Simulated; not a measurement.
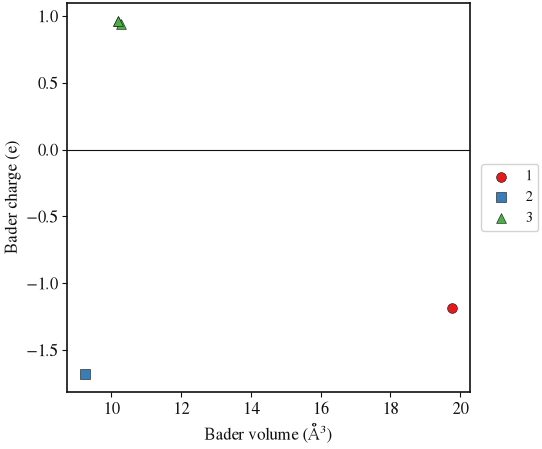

Bader charges of the atoms (positive: electrons lost), against the volumes of their basins.

The material is Mn₃PdN, space group Pm-3m, 5 atoms in the cell, a structure borrowed from another compound.

Method: DFT with HSE06, PAW plane waves, spin-polarised, 3×3×3 k mesh, 420 eV cutoff, Fermi-Dirac smearing of 0.1 eV.

Q: Which number is which element?

A: 1 is Pd; 2 is N; 3 is Mn. The Bader charges are Mn +0.96 e, Pd −1.18 e and N −1.68 e.

The structure was built from a prototype or by substitution, so it need not be a known phase. The cell is at 19 GPa in this functional.

The run behind this (5 atoms in its input) needed 35 s of wall time on 2 threads (processor not recorded). The program was a development build.
